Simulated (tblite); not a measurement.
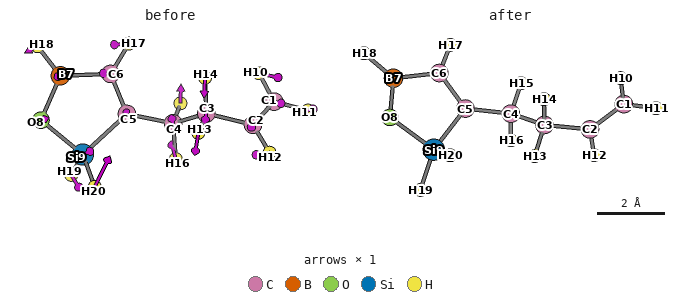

The structure of C6H11BOSi before (left) and after (right) a relaxation, at one scale. The purple arrows give the displacements, at their true length.

A ball-and-stick model, seen face on.

Level of theory: GFN2-xTB geometry optimisation, gas phase (tblite 0.8.0). 

Q: What changed between the two?

A: The energy falls by 0.820 eV in 189 geometry steps. H10 moves most after the best rigid fit: 2.10 Å. Largest moves by element: H 2.10 Å, C 0.84 Å, Si 0.71 Å, B 0.38 Å, O 0.33 Å. Among the contacts that change: B7–O8 1.476 → 1.355 Å, O8–Si9 1.728 → 1.650 Å, C5–Si9 1.827 → 1.899 Å, C3–H14 1.117 → 1.091 Å. Bond angles that change, for instance: B7–O8–Si9 102.7° → 115.3°, C6–B7–H18 118.3° → 128.4°, C5–Si9–O8 99.8° → 92.9°. Among other motions, torsion angles change about C4–C5 by about 60°, C2–C3 by about 50°, B7–O8 by about 20°. Cost: 1.6 s on 1 thread of Arm Neoverse V1, with other jobs on the host.
